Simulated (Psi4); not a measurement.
## SiHClF2: energy and gradient calculation

- system: SiHClF2
- method: M06-2X/3-21G, RKS (Psi4 1.11)

The geometry comes from this level: PBE0-D4/def2-TZVP.

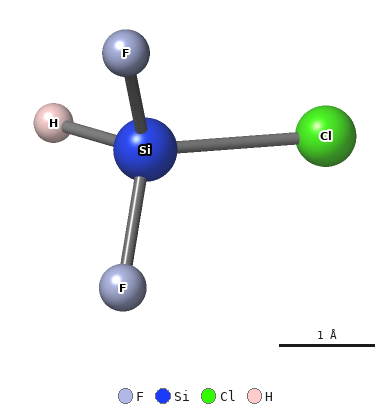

The structure (ball-and-stick view, seen at a tilt).

The input (calc.inp)
```
memory 1600 MB

molecule system {
  F     -0.339600    -0.621400     1.420100
  Si     0.095900    -0.000200     0.037800
  F     -0.033500     1.566800     0.156500
  Cl    -1.157500    -0.656000    -1.401500
  H      1.484600    -0.363000    -0.254200
  symmetry c1
}

set globals {
  basis 3-21G
  puream true
  e_convergence 1e-09
  d_convergence 1e-08
  scf_type pk
  dft_radial_points 99
  dft_spherical_points 590
}

e, wfn = gradient("m06-2x", return_wfn=True)
oeprop(wfn, "WIBERG_LOWDIN_INDICES", "DIPOLE", "MAYER_INDICES")
```

Machine: 1 thread of Intel Xeon (Granite Rapids), 64 GiB of memory available, shared host.

Command:
```bash
psi4 -i calc.inp -o calc.out -n 1
```

What the program printed
```
Psi4 1.11 release

gradient() will perform analytic gradient computation.

   => Loading Basis Set <=

    Name: 3-21G
    Role: ORBITAL
    Keyword: BASIS

         ---------------------------------------------------------
                                   SCF
                              RKS Reference
                        1 Threads,   1525 MiB Core
         ---------------------------------------------------------

  ==> Geometry <==

    Molecular point group: c1
    Full point group: C1

    Geometry (in Angstrom), charge = 0, multiplicity = 1:

       Center              X                  Y                   Z               Mass
    ------------   -----------------  -----------------  -----------------  -----------------
         F            0.085955391660    -0.568924361587     1.599153971483    18.998403162730
         SI           0.521455391660     0.052275638413     0.216853971483    27.976926534650
         F            0.392055391660     1.619275638413     0.335553971483    18.998403162730
         CL          -0.731944608340    -0.603524361587    -1.222446028517    34.968852682000
         H            1.910155391660    -0.310524361587    -0.075146028517     1.007825032230

  Running in c1 symmetry.

  Rotational constants: A =      0.23504  B =      0.11649  C =      0.08597 [cm^-1]
  Rotational constants: A =   7046.43204  B =   3492.25209  C =   2577.46263 [MHz]
  Nuclear repulsion =  230.926516139271200

  Charge       = 0
  Multiplicity = 1
  Electrons    = 50
  Nalpha       = 25
  Nbeta        = 25

  ==> Algorithm <==

  SCF Algorithm Type is PK.
  DIIS enabled.
  MOM disabled.
  Fractional occupation disabled.
  Guess Type is SAD.
  Energy threshold   = 1.00e-09
  Density threshold  = 1.00e-08
  Integral threshold = 1.00e-12

  ==> Primary Basis <==

  Basis Set: 3-21G
    Blend: 3-21G
    Number of shells: 26
    Number of basis functions: 46
    Number of Cartesian functions: 46
    Spherical Harmonics?: true
    Max angular momentum: 1

  ==> DFT Potential <==

   => LibXC <=

    Version 7.1.2

   => Composite Functional: M06-2X <=

    Deriv               =              1
    GGA                 =           TRUE
    Meta                =           TRUE

    Exchange Hybrid     =           TRUE
    MP2 Hybrid          =          FALSE

   => Exchange Functionals <=

    1.0000   XC_HYB_MGGA_X_M06_2X

   => Exact (HF) Exchange <=

    0.5400               HF

   => Correlation Functionals <=

    1.0000   XC_MGGA_C_M06_2X

   => LibXC Density Thresholds  <==

    XC_MGGA_C_M06_2X:  1.00E-12
    XC_HYB_MGGA_X_M06_2X:  1.00E-15

   => Molecular Quadrature <=

    Radial Scheme          =       TREUTLER
    Pruning Scheme         =           NONE
    Nuclear Scheme         =       TREUTLER

    Blocking Scheme        =         OCTREE
    BS radius alpha        =              1
    Pruning alpha          =              1
    Radial Points          =             99
    Spherical Points       =            590
    Total Points           =         277017
    Total Blocks           =           2089
    Max Points             =            256
    Max Functions          =             43
    Weights Tolerance      =       1.00E-15

  ==> Integral Setup <==

  Using in-core PK algorithm.
   Calculation information:
      Number of atoms:                   5
      Number of AO shells:              26
      Number of primitives:             51
      Number of atomic orbitals:        46
      Number of basis functions:        46

      Integral cutoff                 1.00e-12
      Number of threads:                 1

  Performing in-core PK
  Using 1169642 doubles for integral storage.
  We computed 49826 shell quartets total.
  Whereas there are 61776 unique shell quartets.

  ==> DiskJK: Disk-Based J/K Matrices <==

    J tasked:                  Yes
    K tasked:                  Yes
    wK tasked:                  No
    Memory [MiB]:              491
    Schwarz Cutoff:          1E-12

  Cached 100.0% of DFT collocation blocks in 0.638 [GiB].

  Minimum eigenvalue in the overlap matrix is 3.0783761828E-02.
  Reciprocal condition number of the overlap matrix is 9.3729318766E-03.
    Using symmetric orthogonalization.

  ==> Pre-Iterations <==

  SCF Guess: Superposition of Atomic Densities via on-the-fly atomic UHF (no occupation information).

   -------------------------
    Irrep   Nso     Nmo
   -------------------------
     A         46      46
   -------------------------
    Total      46      46
   -------------------------

  ==> Iterations <==

                        Total Energy        Delta E     RMS |[F,P]|

   @RKS iter SAD:  -944.76027392749700   -9.44760e+02   0.00000e+00
   @RKS iter   1:  -945.08941893944257   -3.29145e-01   8.24837e-03 DIIS/ADIIS
   @RKS iter   2:  -945.10339189914089   -1.39730e-02   8.47284e-03 DIIS/ADIIS
   @RKS iter   3:  -945.14619306800455   -4.28012e-02   4.36229e-04 DIIS/ADIIS
   @RKS iter   4:  -945.14636262592637   -1.69558e-04   2.44689e-04 DIIS/ADIIS
   @RKS iter   5:  -945.14642207546012   -5.94495e-05   1.35392e-05 DIIS
   @RKS iter   6:  -945.14642240414764   -3.28688e-07   3.19981e-06 DIIS
   @RKS iter   7:  -945.14642242155776   -1.74101e-08   6.97687e-07 DIIS
   @RKS iter   8:  -945.14642242245770   -8.99945e-10   7.60544e-08 DIIS
   @RKS iter   9:  -945.14642242246680   -9.09495e-12   5.50365e-09 DIIS
  Energy and wave function converged.

  ==> Post-Iterations <==

   Electrons on quadrature grid:
      Ntotal   =   50.0000058117 ; deviation = 5.812e-06

    Orbital Energies [Eh]
    ---------------------

    Doubly Occupied:

       1A   -101.979143     2A    -66.706121     3A    -25.166782
       4A    -25.166171     5A     -9.779111     6A     -7.501778
       7A     -7.495020     8A     -7.494885     9A     -5.684069
      10A     -3.986010    11A     -3.984838    12A     -3.982956
      13A     -1.384272    14A     -1.360458    15A     -0.976177
      16A     -0.684316    17A     -0.595845    18A     -0.594222
      19A     -0.579956    20A     -0.530706    21A     -0.524014
      22A     -0.507766    23A     -0.456144    24A     -0.424599
      25A     -0.418560

    Virtual:

      26A      0.056914    27A      0.083505    28A      0.098434
      29A      0.174062    30A      0.266132    31A      0.293258
      32A      0.407813    33A      0.414631    34A      0.598841
      35A      0.646014    36A      0.658150    37A      0.779068
      38A      1.085848    39A      1.869999    40A      1.947063
      41A      1.951994    42A      2.053906    43A      2.082700
      44A      2.110946    45A      3.208305    46A      3.515043

    Final Occupation by Irrep:
              A
    DOCC [    25 ]
    NA   [    25 ]
    NB   [    25 ]

  @RKS Final Energy:  -945.14642242246680

   => Energetics <=

    Nuclear Repulsion Energy =            230.9265161392712002
    One-Electron Energy =               -1769.3446384808335097
    Two-Electron Energy =                 626.6946495337041370
    DFT Exchange-Correlation Energy =     -33.4229496146085623
    Empirical Dispersion Energy =           0.0000000000000000
    VV10 Nonlocal Energy =                  0.0000000000000000
    Total Energy =                       -945.1464224224667987

Computation Completed

Properties will be evaluated at   0.000000,   0.000000,   0.000000 [a0]

Properties computed using the SCF density matrix

 Multipole Moments:

 ------------------------------------------------------------------------------------
     Multipole            Electronic (a.u.)      Nuclear  (a.u.)        Total (a.u.)
 ------------------------------------------------------------------------------------

 L = 1.  Multiply by 2.5417464519 to convert [e a0] to [Debye]
 Dipole X            :         -1.2563157            2.0211936            0.7648779
 Dipole Y            :          0.6160656           -0.7283346           -0.1122690
 Dipole Z            :          0.7627265           -0.7717668           -0.0090403
 Magnitude           :                                                    0.7731263

 ------------------------------------------------------------------------------------

	total time  =          6 seconds =       0.10 minutes

         ------------------------------------------------------------
                                   SCF GRAD
         ------------------------------------------------------------

  ==> Geometry <==

    Molecular point group: c1
    Full point group: C1

    Geometry (in Angstrom), charge = 0, multiplicity = 1:

       Center              X                  Y                   Z               Mass
    ------------   -----------------  -----------------  -----------------  -----------------
         F            0.085955391660    -0.568924361587     1.599153971483    18.998403162730
         SI           0.521455391660     0.052275638413     0.216853971483    27.976926534650
         F            0.392055391660     1.619275638413     0.335553971483    18.998403162730
         CL          -0.731944608340    -0.603524361587    -1.222446028517    34.968852682000
         H            1.910155391660    -0.310524361587    -0.075146028517     1.007825032230

  Nuclear repulsion =  230.926516139271200

  ==> Basis Set <==

  Basis Set: 3-21G
    Blend: 3-21G
    Number of shells: 26
    Number of basis functions: 46
    Number of Cartesian functions: 46
    Spherical Harmonics?: true
    Max angular momentum: 1

  ==> DirectJKGrad: Integral-Direct SCF Gradients <==

    Gradient:                    1
    J tasked:                  Yes
    K tasked:                  Yes
    wK tasked:                  No
    Integrals threads:           1
    Schwarz Cutoff:          1E-12

  ==> DFT Potential <==

   => LibXC <=

    Version 7.1.2

   => Composite Functional: M06-2X <=

    Deriv               =              1
    GGA                 =           TRUE
    Meta                =           TRUE

    Exchange Hybrid     =           TRUE
    MP2 Hybrid          =          FALSE

   => Exchange Functionals <=

    1.0000   XC_HYB_MGGA_X_M06_2X

   => Exact (HF) Exchange <=

    0.5400               HF

   => Correlation Functionals <=

    1.0000   XC_MGGA_C_M06_2X

   => LibXC Density Thresholds  <==

    XC_MGGA_C_M06_2X:  1.00E-12
    XC_HYB_MGGA_X_M06_2X:  1.00E-15

   => Molecular Quadrature <=

    Radial Scheme          =       TREUTLER
    Pruning Scheme         =           NONE
    Nuclear Scheme         =       TREUTLER

    Blocking Scheme        =         OCTREE
    BS radius alpha        =              1
    Pruning alpha          =              1
    Radial Points          =             99
    Spherical Points       =            590
    Total Points           =         277017
    Total Blocks           =           2089
    Max Points             =            256
    Max Functions          =             43
    Weights Tolerance      =       1.00E-15

  -Total Gradient:
     Atom            X                  Y                   Z
    ------   -----------------  -----------------  -----------------
       1        0.012750655653     0.013471888992    -0.035792421901
       2       -0.044582365375     0.011869971161     0.009776375122
       3        0.005325247271    -0.039625106322    -0.005129584423
       4        0.023287631512     0.013209190384     0.028514247940
       5        0.003157208689     0.000889134797     0.002296216247

	total time  =          1 seconds =       0.02 minutes

Properties will be evaluated at   0.000000,   0.000000,   0.000000 [a0]
OEProp: No title given, name of density matrix used for the following properties is 'SCF density'

 Multipole Moments:

 ------------------------------------------------------------------------------------
     Multipole            Electronic (a.u.)      Nuclear  (a.u.)        Total (a.u.)
 ------------------------------------------------------------------------------------

 L = 1.  Multiply by 2.5417464519 to convert [e a0] to [Debye]
 Dipole X            :         -1.2563157            2.0211936            0.7648779
 Dipole Y            :          0.6160656           -0.7283346           -0.1122690
 Dipole Z            :          0.7627265           -0.7717668           -0.0090403
 Magnitude           :                                                    0.7731263

 ------------------------------------------------------------------------------------

  Mayer Bond Indices:

  Irrep: 1 Size: 5 x 5

                 1                   2                   3                   4                   5

    1     0.00000000000000     0.93428081705966     0.03232217218442     0.02054355906493     0.03530146118892
    2     0.93428081705966     0.00000000000000     0.93427856293313     0.77689227790499     0.83801839015951
    3     0.03232217218442     0.93427856293313     0.00000000000000     0.02054261224864     0.03529661203152
    4     0.02054355906493     0.77689227790499     0.02054261224864     0.00000000000000     0.02703962300468
    5     0.03530146118892     0.83801839015951     0.03529661203152     0.02703962300468     0.00000000000000

  Atomic Valences:

 #  #
 Irrep: 1
      1:    1.022448009497925
      2:    3.483470048057296
      3:    1.022439959397722
      4:    0.845018072223240
      5:    0.935656086384632

  Wiberg Bond Indices using Orthogonal Lowdin Orbitals:

  Irrep: 1 Size: 5 x 5

                 1                   2                   3                   4                   5

    1     0.00000000000000     1.03459059974504     0.06724053752171     0.07294413041418     0.04451891740131
    2     1.03459059974504     0.00000000000000     1.03458258139048     1.08194928812673     0.86399841764850
    3     0.06724053752171     1.03458258139048     0.00000000000000     0.07294349582947     0.04451665765823
    4     0.07294413041418     1.08194928812673     0.07294349582947     0.00000000000000     0.04511831334276
    5     0.04451891740131     0.86399841764850     0.04451665765823     0.04511831334276     0.00000000000000

  Atomic Valences:

 #  #
 Irrep: 1
      1:    1.219294185082239
      2:    4.015120886910745
      3:    1.219283272399892
      4:    1.272955227713141
      5:    0.998152306050794

    Psi4 run time: 0:00:06.37
```

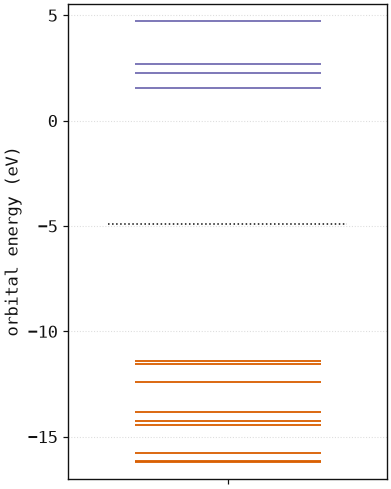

Orbital energies near the frontier; the dotted line parts filled from empty levels, and levels within 0.02 eV of each other stand side by side. Highest filled −11.39 eV, lowest empty 1.55 eV, 12.94 eV apart.

Summary

| quantity | value |
| --- | --- |
| outcome | converged |
| total energy | −945.146422 hartree |
| basis functions | 46 |
| largest force | 2.425 eV/Å |
| HOMO | −11.39 eV |
| LUMO | 1.55 eV |
| dipole moment | 1.97 D |
| wall time | 7.8 s |
| peak memory | 0.89 GiB |
